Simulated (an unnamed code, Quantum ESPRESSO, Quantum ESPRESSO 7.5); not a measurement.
# Gate doping of Sc2CCl2 MXene, 1 layer

How rigid are the bands of Sc2CCl2 MXene, 1 layer under field-effect doping?

Main program and level: Quantum ESPRESSO 7.5; plane-wave DFT, PBE, GBRV ultrasoft pseudopotentials (geometry by the unnamed code with PAW datasets; geometry under PBE).

## Step 1: Set-up

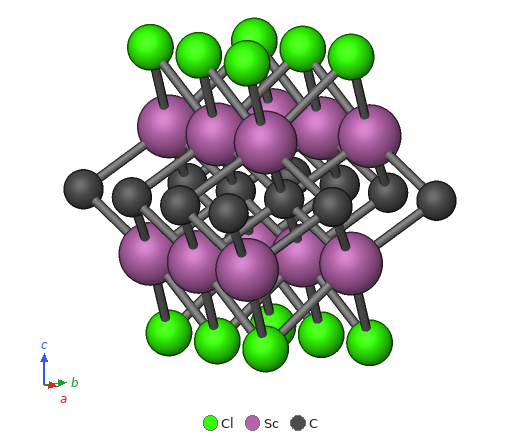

The starting structure, seen from the side, with the c axis up (chlorine green, scandium purple, carbon dark grey). 3×2×1 cells are drawn. Some periodic images of atoms are drawn too.

The cell holds 5 atoms: 2 Cl, 2 Sc and 1 C. Cell: a = 3.226 Å, b = 3.226 Å, c = 28.029 Å, α = 90.0°, β = 90.0°, γ = 120.0°. It derives from Sc2CCl2. Vacuum lies along c.

## Step 2: Relaxation with the unnamed code

The geometry comes first, from a plane-wave PAW code, so that the later runs on this slab share one structure.

input.yaml

```yaml
crystal:
  lattice:
    - [3.22608, 0.0, 0.0]
    - [-1.61304, 2.7938672346, 0.0]
    - [0.0, 0.0, 28.0291262574]
  atoms:
    - { symbol: Cl, position: [0.3333333333, 0.6666666667, 0.3924489083] }
    - { symbol: Sc, position: [0.6666666667, 0.3333333333, 0.4545856262] }
    - { symbol: C, position: [0.0, 0.0, 0.5] }
    - { symbol: Sc, position: [0.3333333333, 0.6666666667, 0.5454143738] }
    - { symbol: Cl, position: [0.6666666667, 0.3333333333, 0.6075510917] }
kpoints:
  mp_grid: { grid: [12, 12, 1] }
hamiltonian:
  xc: pbe
scf:
  occupations: { method: fermi_dirac, width: 0.05 }
  convergence: { dr2_threshold: 1.0e-08 }
efield:
  axis: 3
  dipole_correction: true
  ramp_position: 0.97
  ramp_width: 0.04
relax:
  f_tol: 0.01
  cell: { fix: [c, alpha, beta] }
output:
  write_potential: true
  write_density: true
  volumetric_format: npy
```

Command:

```bash
$ dft run input.yaml --threads 4 --pin off --max-ram 8192MiB --backend cpu --events-out ev --progress --plain --runs-dir out
```

Numbers of over 12 decimals in the logs are rounded to 6 here.

Log:

```text
Warning: relax.cell: scf.convergence.dr2_threshold = 1e-8 eV is looser than the 5e-10 eV advised for a relaxation that steers and ends on the stress (1e-10 eV for each atom of the cell: 5). What an SCF threshold leaves in a stress goes as its square root, and in the free energy as the threshold itself, and one threshold admits the most on a small cell: [figures from the program's tests cut] Set scf.convergence.dr2_threshold to 5e-10 eV or tighter. The threshold is an SCF's pass mark: one that does not reach it within its budget of iterations ends unconverged, or closes short of it on a stop that the run arms, and scf.convergence.dr2_threshold's page says what that costs each kind of run
Engine: dft, aarch64-unknown-linux-gnu
Pseudopotentials: kind: paw
Pseudopotential: Cl, paw, valence charge 7, recommended cutoff 420 eV (normal), Cl.paw
Pseudopotential: Sc, paw, valence charge 11, recommended cutoff 420 eV (normal), Sc.paw
Pseudopotential: C, paw, valence charge 4, recommended cutoff 420 eV (normal), C.paw
Functional definition: PBE
  parameter kappa = 0.804
  parameter beta = 0.066725
  exchange = pbe_x(kappa = kappa, mu = beta*pi^2/3)
  correlation = pbe_c(beta = beta)
Crystal: 5 atoms, lattice volume = 252.633 Å³
Basis set: ecut = 420 eV, 5001 PW (Γ), exchange–correlation on 48×48×384 points (8 copies of the dense FFT grid, shifted against one another)
Bands: 25, of which v1, the nominal top of the filled ones, is band 20 counted from 1 (19 counted from 0)
Symmetry: 6 space group operations
k-points: 19 of 144 (time reversal used)
Non-local potential: Cl, projectors of the file, l = 0: 2, l = 1: 2, l = 2: 2
Non-local potential: Sc, projectors of the file, l = 0: 3, l = 1: 2, l = 2: 3, l = 3: 1
Non-local potential: C, projectors of the file, l = 0: 2, l = 1: 2, l = 2: 1
PAW form: soft (Blöchl's): semilocal exchange-correlation on the pseudo side does not see the compensation charge
PAW one-centre angular grid: Cl, 110 points (default); XC on 64 Gauss nodes
PAW one-centre angular grid: Sc, 590 points (default); XC on 64 Gauss nodes
PAW one-centre angular grid: C, 110 points (default); XC on 64 Gauss nodes
Initial density: superposition of atomic densities (neutral atoms: chi_scale 0, normalization atom), corrected by the library's trained network
Initial wavefunctions: pseudopotential atomic-orbital guess
Functional: x = pbe(κ = 0.804, μ = 0.219515), c = pbe(β = 0.066725)
SCF iter   1: F=—  HF=-6688.827484 eV  |F-HF|=—  |Δ(HF+E_count)|=         —  Δρ=2.05e-3  dr2=6.01e-2  ethr=1.77e-3  p=-0.000 e·Å  D=-1.14e-6 V/Å  ΔV_dip=0.00 eV  dr2_dipole=1.01e-8  V_vac-E_F(+/−)=6.01/6.01 eV  ⟨swp⟩=6.6  Hψ=2390  notcnv=0
efield: sawtooth ramp at fractional position 0.9700 (set: `efield.ramp_position`, or a place that a band, a saddle search or an elastic batch's reference lends), width 0.0400; the density the first Hamiltonian is built on has a dipole p = -0.000 e·Å; the dipole correction subtracts the counter field D = -1.14e-6 V/Å, which shifts the + side's vacuum level by +0.00 eV against the − side's; the planar-averaged density in the ramp window peaks in size at 2.6e-6 e/Å³
preconditioner: auto → none  [insulator: Δε(μ)=0.404 eV  Ē_g=8.772 eV  σ=0.050 eV  W_gap=0.97  n_scr=16 (ndim 8)  ℏωp=11.4 eV  f_vac=0.667  D(μ)=0.03/eV (n_scr^D=0)  ε∞_Penn≈2.7]
SCF iter   2: F=—  HF=-6688.841878 eV  |F-HF|=—  |Δ(HF+E_count)|=   1.44e-2  Δρ=3.18e-3  dr2=1.30e-1  ethr=1.50e-4  p=0.000 e·Å  D=5.91e-5 V/Å  ΔV_dip=-0.00 eV  dr2_dipole=2.68e-7  V_vac-E_F(+/−)=5.12/5.12 eV  ⟨swp⟩=3.1  Hψ=982  notcnv=0  defer=10
SCF iter   3: F=—  HF=-6688.818542 eV  |F-HF|=—  |Δ(HF+E_count)|=   2.33e-2  Δρ=5.52e-4  dr2=1.42e-3  ethr=1.50e-4  p=-0.000 e·Å  D=-6.87e-5 V/Å  ΔV_dip=0.00 eV  dr2_dipole=4.38e-7  V_vac-E_F(+/−)=5.54/5.54 eV  ⟨swp⟩=2.7  Hψ=764  notcnv=0  defer=10
SCF iter   4: F=—  HF=-6688.818643 eV  |F-HF|=—  |Δ(HF+E_count)|=   1.01e-4  Δρ=3.78e-4  dr2=5.69e-4  ethr=3.56e-6  p=0.000 e·Å  D=3.34e-4 V/Å  ΔV_dip=-0.01 eV  dr2_dipole=1.01e-5  V_vac-E_F(+/−)=5.47/5.48 eV  ⟨swp⟩=2.1  Hψ=867  notcnv=0  defer=10
SCF iter   5: F=—  HF=-6688.818659 eV  |F-HF|=—  |Δ(HF+E_count)|=   1.60e-5  Δρ=1.45e-4  dr2=3.47e-4  ethr=1.42e-6  p=-0.001 e·Å  D=-8.40e-4 V/Å  ΔV_dip=0.02 eV  dr2_dipole=6.20e-5  V_vac-E_F(+/−)=5.46/5.44 eV  ⟨swp⟩=2.0  Hψ=655  notcnv=0  defer=10
SCF iter   6: F=—  HF=-6688.818685 eV  |F-HF|=—  |Δ(HF+E_count)|=   2.58e-5  Δρ=1.29e-4  dr2=3.49e-4  ethr=8.68e-7  p=0.001 e·Å  D=8.61e-4 V/Å  ΔV_dip=-0.02 eV  dr2_dipole=6.29e-5  V_vac-E_F(+/−)=5.43/5.45 eV  ⟨swp⟩=2.0  Hψ=522  notcnv=0  defer=10
SCF iter   7: F=—  HF=-6688.818671 eV  |F-HF|=—  |Δ(HF+E_count)|=   1.43e-5  Δρ=7.29e-5  dr2=1.06e-4  ethr=8.68e-7  p=0.001 e·Å  D=4.63e-4 V/Å  ΔV_dip=-0.01 eV  dr2_dipole=1.99e-5  V_vac-E_F(+/−)=5.43/5.45 eV  ⟨swp⟩=1.5  Hψ=477  notcnv=0  defer=10
SCF iter   8: F=—  HF=-6688.818673 eV  |F-HF|=—  |Δ(HF+E_count)|=   2.29e-6  Δρ=1.67e-5  dr2=2.92e-6  ethr=2.65e-7  p=-0.000 e·Å  D=-2.48e-6 V/Å  ΔV_dip=0.00 eV  dr2_dipole=1.71e-7  V_vac-E_F(+/−)=5.44/5.44 eV  ⟨swp⟩=2.1  Hψ=530  notcnv=0  defer=10
SCF iter   9: F=—  HF=-6688.818675 eV  |F-HF|=—  |Δ(HF+E_count)|=   2.14e-6  Δρ=7.81e-6  dr2=2.60e-7  ethr=7.31e-9  p=-0.000 e·Å  D=-2.61e-5 V/Å  ΔV_dip=0.00 eV  dr2_dipole=3.52e-8  V_vac-E_F(+/−)=5.44/5.44 eV  ⟨swp⟩=2.1  Hψ=669  notcnv=0  defer=10
SCF iter  10: F=—  HF=-6688.818675 eV  |F-HF|=—  |Δ(HF+E_count)|=   4.29e-8  Δρ=2.32e-6  dr2=1.71e-8  ethr=6.50e-10  p=-0.000 e·Å  D=-5.33e-6 V/Å  ΔV_dip=0.00 eV  dr2_dipole=1.77e-9  V_vac-E_F(+/−)=5.44/5.44 eV  ⟨swp⟩=2.4  Hψ=728  notcnv=0  defer=10
SCF iter  11: F=-6688.818675 eV  HF=-6688.818675 eV  |F-HF|=6.36e-9  |Δ(HF+E_count)|=   7.89e-9  Δρ=9.90e-7  dr2=7.19e-9  ethr=2.50e-11  p=0.000 e·Å  D=9.30e-7 V/Å  ΔV_dip=-0.00 eV  dr2_dipole=2.64e-10  V_vac-E_F(+/−)=5.44/5.44 eV  ⟨swp⟩=9.1  Hψ=3253  notcnv=0
SCF 1 converged in 11 iterations: F = -6688.818675 eV  dr2 = 7.19e-9
  greatest PAW one-centre occupation: 0.998 electrons in one spin orbital (limit 2), on the Sc atom at site 3 (counted from 0), in its partial waves of l = 0
relax step   1: F+E_penalty+E_count = -6688.81867499 eV  Δ(F+E_penalty+E_count) = +0.000e0 eV  max|allowed force component| = 1.463e-1 eV/Å  Δτ_max = 0.0000 Å  P = +3.501 GPa  Ω = 252.633 Å³  fix = [c, alpha, beta]  reactions: c -0.196 GPa  (11 SCF iters, accepted)
Crystal: 5 atoms, lattice volume = 277.850 Å³
[...]
relax step   4: F+E_penalty+E_count = -6689.35078402 eV  Δ(F+E_penalty+E_count) = -6.328e-3 eV  max|allowed force component| = 2.985e-2 eV/Å  Δτ_max = 0.0217 Å  P = -0.012 GPa  Ω = 287.679 Å³  energy of the carried Pulay correction = -4.896e-3 eV  fix = [c, alpha, beta]  reactions: c -0.051 GPa  (9 SCF iters, accepted)
[...]
relax step   5: F+E_penalty+E_count = -6689.35082140 eV  Δ(F+E_penalty+E_count) = -3.738e-5 eV  max|allowed force component| = 1.138e-3 eV/Å  Δτ_max = 0.0018 Å  P = -0.004 GPa  Ω = 287.800 Å³  energy of the carried Pulay correction = -4.911e-3 eV  fix = [c, alpha, beta]  reactions: c -0.016 GPa  (7 SCF iters, accepted)
Initial wavefunctions: pseudopotential atomic-orbital guess (no wavefunctions were taken with the density)
iter 1 solved again at ethr=1.48e-6 eV; its pass at ethr=3.10e-3 eV (dr2=5.94e-4 eV) is discarded
SCF iter   1: F=—  HF=-6689.359457 eV  |F-HF|=—  |Δ(HF+E_count)|=         —  Δρ=2.25e-4  dr2=3.41e-5  ethr=1.48e-6  p=-0.000 e·Å  D=-3.28e-6 V/Å  ΔV_dip=0.00 eV  dr2_dipole=7.67e-10  V_vac-E_F(+/−)=5.53/5.53 eV  ⟨swp⟩=3.0  Hψ=3505  notcnv=0
efield: sawtooth ramp at fractional position 0.9700 (set: `efield.ramp_position`, or a place that a band, a saddle search or an elastic batch's reference lends), width 0.0400; the density the first Hamiltonian is built on has a dipole p = -0.000 e·Å; the dipole correction subtracts the counter field D = -3.28e-6 V/Å, which shifts the + side's vacuum level by +0.00 eV against the − side's; the planar-averaged density in the ramp window peaks in size at 3.1e-7 e/Å³
preconditioner: auto → none  [insulator: Δε(μ)=0.895 eV  Ē_g=8.570 eV  σ=0.050 eV  W_gap=1.00  n_scr=16 (ndim 8)  ℏωp=10.7 eV  f_vac=0.676  D(μ)=0.00/eV (n_scr^D=0)  ε∞_Penn≈2.6]
SCF iter   2: F=—  HF=-6689.359628 eV  |F-HF|=—  |Δ(HF+E_count)|=   1.71e-4  Δρ=1.26e-4  dr2=3.31e-5  ethr=8.52e-8  p=0.000 e·Å  D=1.22e-5 V/Å  ΔV_dip=-0.00 eV  dr2_dipole=1.26e-8  V_vac-E_F(+/−)=5.53/5.53 eV  ⟨swp⟩=2.1  Hψ=668  notcnv=0
SCF iter   3: F=—  HF=-6689.359638 eV  |F-HF|=—  |Δ(HF+E_count)|=   1.03e-5  Δρ=8.77e-5  dr2=6.67e-6  ethr=8.27e-8  p=-0.000 e·Å  D=-2.33e-5 V/Å  ΔV_dip=0.00 eV  dr2_dipole=4.35e-8  V_vac-E_F(+/−)=5.53/5.53 eV  ⟨swp⟩=2.0  Hψ=665  notcnv=0
SCF iter   4: F=—  HF=-6689.359671 eV  |F-HF|=—  |Δ(HF+E_count)|=   3.31e-5  Δρ=3.62e-5  dr2=6.55e-6  ethr=1.67e-8  p=0.000 e·Å  D=1.05e-4 V/Å  ΔV_dip=-0.00 eV  dr2_dipole=9.34e-7  V_vac-E_F(+/−)=5.53/5.53 eV  ⟨swp⟩=2.1  Hψ=667  notcnv=0
SCF iter   5: F=—  HF=-6689.359676 eV  |F-HF|=—  |Δ(HF+E_count)|=   5.17e-6  Δρ=1.21e-5  dr2=6.58e-7  ethr=1.64e-8  p=-0.000 e·Å  D=-3.17e-5 V/Å  ΔV_dip=0.00 eV  dr2_dipole=7.76e-8  V_vac-E_F(+/−)=5.53/5.53 eV  ⟨swp⟩=2.0  Hψ=530  notcnv=0
SCF iter   6: F=—  HF=-6689.359677 eV  |F-HF|=—  |Δ(HF+E_count)|=   7.53e-7  Δρ=6.63e-6  dr2=4.25e-8  ethr=1.65e-9  p=-0.000 e·Å  D=-5.67e-6 V/Å  ΔV_dip=0.00 eV  dr2_dipole=1.59e-9  V_vac-E_F(+/−)=5.53/5.53 eV  ⟨swp⟩=2.3  Hψ=630  notcnv=0
SCF iter   7: F=-6689.359677 eV  HF=-6689.359677 eV  |F-HF|=4.74e-8  |Δ(HF+E_count)|=   3.15e-7  Δρ=2.25e-6  dr2=5.87e-9  ethr=2.50e-11  p=0.000 e·Å  D=1.49e-6 V/Å  ΔV_dip=-0.00 eV  dr2_dipole=7.92e-13  V_vac-E_F(+/−)=5.53/5.53 eV  ⟨swp⟩=8.3  Hψ=3584  notcnv=0
SCF 6 converged in 7 iterations: F = -6689.359677 eV  dr2 = 5.87e-9
relax step   6: F+E_penalty+E_count = -6689.35967722 eV  Δ(F+E_penalty+E_count) = -8.856e-3 eV  max|allowed force component| = 1.061e-3 eV/Å  Δτ_max = 0.0000 Å  P = +0.029 GPa  Ω = 287.800 Å³  fix = [c, alpha, beta]  reactions: c -0.000 GPa  stress off target by 4.33e-2 GPa on what of the cell is left free  SCF on the basis re-selected at this cell (its energy is not comparable with the rows above)  (7 SCF iters)
basis re-selected at this cell: Δ(F+E_penalty+E_count) = -8.856e-3 eV, ΔP = +0.033 GPa vs the last step (what re-selecting the basis moved, of the pressure what is left beyond the Pulay correction that the steps carried, after the strain that the cell walked since its last selection, with what the two solves' SCF thresholds leave and, on support functions, any second-order correction that the steps lacked; it is no m [...]
WARN: The input density's exchange-correlation potential varies sharply where the density is thin. Do not read a vacuum level from v_tot or v_xc, or from such a field of the output density. On a cell that repeats whose density bears no net charge and no dipole along the vacuum's axis use v_es (v_loc + v_h of the components); under efield.dipole_correction with no amplitude use v_es + v_field, which holds any external [...]
SCF converged after 7 iterations
Free energy (F): -6689.359677 eV
Harris-Foulkes:  -6689.359677 eV  (|F-HF|=4.74e-8)
Internal energy: -6689.359669 eV  (E = F + TS)
E sigma→0 (E₀):  -6689.359673 eV
Entropy (-TS):   -0.000008 eV (-0.002 meV/atom)
Fermi energy:    -1.332306 eV
Dipole field:    D = 0.000000 V/Å  (p = 0.000001 e·Å, saw-weighted, corrected)
Work function:   Φ+ = 5.5279 eV   Φ− = 5.5279 eV
Levels:          The Fermi level and band energies are counted from a zero that moves with the ramp; work functions are not
--- Per-component energies (eV) ---
  E_band       = -713.508649
  E_kinetic    = 934.776764
  E_local      = -39376.629290  (includes V_loc(G=0)·N_el)
  E_nonlocal   = 244.316824
  E_hartree    = 19139.660873
  E_xc         = -474.106395
  E_vxc        = -566.128216  (∫ρ·V_xc dr)
  E_paw        = -3326.559437  (= ΣΔE_a)
  E_vpaw       = -229.171093  (= ΣTr[D̂ρ^β])
  E_aug_tail   = 0.000206  (compensation charges beyond the density's cutoff)
  E_efield     = 0.000000  (sawtooth field / dipole correction)
  E_vefield    = -0.000006  (∫n·V_field dr)
  E_ewald      = 16169.180786
  E_smearing   = -0.000008  (= −TS)
  E_closure    = 0.000000  (closes the sum)
  Σ components = -6689.359677   (vs F -6689.359677, Δ=0.00e0)
--- Forces (eV/Å), atoms counted from 1 ---
  atom   1  Cl     0.00000000     0.00000000     0.00057233
  atom   2  Sc    -0.00000000    -0.00000000    -0.00104325
  atom   3  C     -0.00000000    -0.00000000    -0.00006104
  atom   4  Sc    -0.00000000     0.00000000     0.00105522
  atom   5  Cl     0.00000000    -0.00000000    -0.00055413
  max |Σ_I F_I| component: 3.09e-5 eV/Å
--- Stress (GPa, compression-positive) ---
        0.043335       0.000000      -0.000000
        0.000000       0.043335       0.000000
       -0.000000       0.000000      -0.000465
  P = ⅓ Tr σ = 0.0287 GPa (0.287 kbar)
--- Band table (eV; the first three rows and the last of 19) ---
  k-point 0: bands = [... 16 lower, -4.0337, -2.6697, -1.7809, -1.7809, 0.6945, 0.6945, 0.9799, 2.0534, ... 1 higher]
  k-point 1: bands = [... 16 lower, -4.0731, -2.6275, -2.0088, -1.8378, 0.5715, 0.8063, 1.0435, 1.9789, ... 1 higher]
  k-point 2: bands = [... 16 lower, -4.1800, -2.5858, -2.4456, -1.9494, 0.2178, 1.0953, 1.2284, 1.9466, ... 1 higher]
  k-point 18: bands = [... 16 lower, -5.2098, -3.2556, -3.2555, -2.3133, 1.1942, 1.4858, 1.4858, 2.5190, ... 1 higher]
--- Relaxed structure (5 steps of the walk, 5 accepted, 1 SCFs on fresh bases) ---
  F+E_penalty+E_count = -6689.35967722 eV   max|allowed force component| = 1.061e-3 eV/Å   (the final SCF, on the basis selected at the relaxed cell)
  cell:  # Å, volume = 287.8002 Å³
    - [3.443305, 0.0, 0]
    - [-1.721652, 2.981989, 0]
    - [0, 0, 28.0291262574]
  atoms:
    - { symbol: Cl, position: [0.333333, 0.666667, 0.396454] }
    - { symbol: Sc, position: [0.666667, 0.333333, 0.456107] }
    - { symbol: C, position: [0, 0, 0.500000] }
    - { symbol: Sc, position: [0.333333, 0.666667, 0.543893] }
    - { symbol: Cl, position: [0.666667, 0.333333, 0.603546] }
```

The job ended after 16 s (4 threads of Arm Neoverse V2, shared host; peak memory 0.59 GiB).

Relaxation path:

```csv
step,energy less that of the first step (eV),largest force component (eV/Å),pressure (GPa),volume (Å³)
1,0.0000,0.1463,3.50,252.63
2,-0.4777,0.6094,1.20,277.85
3,-0.5258,0.2944,-0.20,287.21
4,-0.5321,0.0298,-0.01,287.68
5,-0.5321,0.0011,0.00,287.80
6*,-0.5410,0.0011,0.03,287.80
```

Relaxation steps marked * repeat the geometry before them on a plane-wave basis chosen anew for their cell, so energy and pressure can jump there.

Forces are held to the 6 operations that the run works with; a distortion that breaks them can't arise in this run.

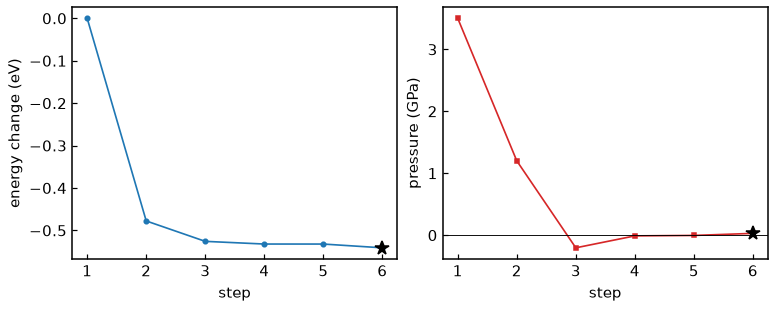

Energy and pressure along the relaxation. Stars mark steps on a basis chosen anew.

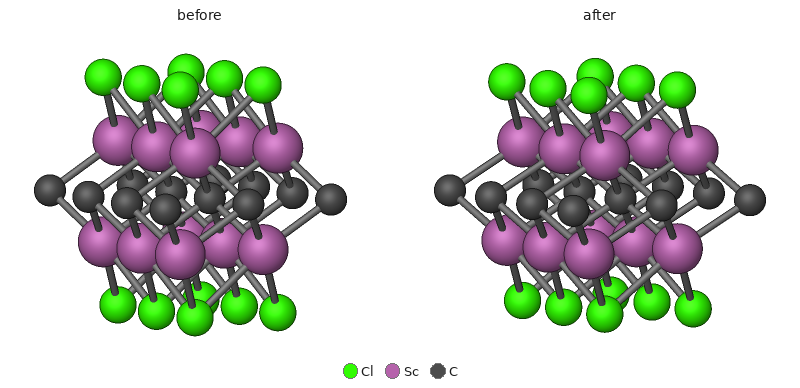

Before and after, at one scale.

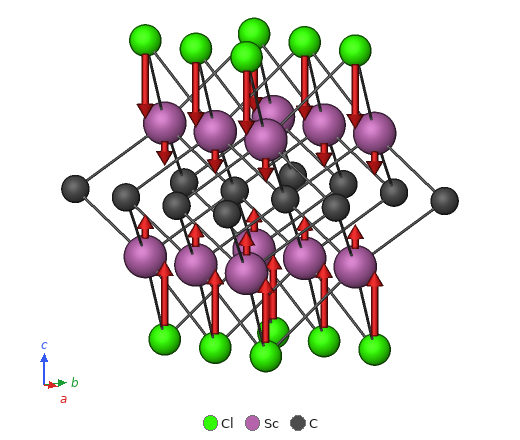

Displacements in the relaxation, exaggerated, measured against the changing cell; the longest in the cell stands for 0.11 Å. 3×2×1 cells are drawn. Some periodic images of atoms are drawn too.

```csv
cell as run,before,after,change
a (Å),3.226,3.443,+6.7 %
b (Å),3.226,3.443,+6.7 %
```

The atoms that moved most (Å, along periodic axes as changes of fractional coordinates times the final cell, across vacuum about the mean position):

```csv
atom,dx,dy,dz,length
Cl1,0.000,0.000,0.112,0.112
Cl5,0.000,0.000,-0.112,0.112
Sc4,0.000,0.000,-0.043,0.043
Sc2,0.000,0.000,0.043,0.043
```

Final coordinates:

```xyz
5
Lattice="3.4433 0.0000 0.0000 -1.7217 2.9820 0.0000 0.0000 0.0000 28.0291" Properties=species:S:1:pos:R:3
Cl    0.0000    1.9880   11.1123
Sc    1.7217    0.9940   12.7843
C     0.0000    0.0000   14.0146
Sc    0.0000    1.9880   15.2448
Cl    1.7217    0.9940   16.9169
```

This step gave:

```
free energy                                                      : -6689.3597 eV
Fermi energy                                                     : -1.332 eV
gap by band count                                                : 0.8933 eV
symmetry operations                                              : 6
dipole along the normal                                          : 7.86e-7 e·Å
vacuum level at the upper face over a Fermi level inside the gap : 5.528 eV
vacuum level at the lower face over a Fermi level inside the gap : 5.528 eV
```

(Part 1 of 7 ends here.)

[Logs are printed without paths, hosts, clocks, repeated set-up lines and the standing remarks that a program may print on its own settings, such as how far it seeks lower states.]

[Hosts, paths, dates, database ids (printed as entryN), source tags and the programs' standing remarks are cut or masked in the printed files.]

[Maps of the electrostatic potential energy from the unnamed code leave out the sawtooth potential of an applied field or a dipole correction, so their vacuum need not be flat; planar profiles and work functions include it.]
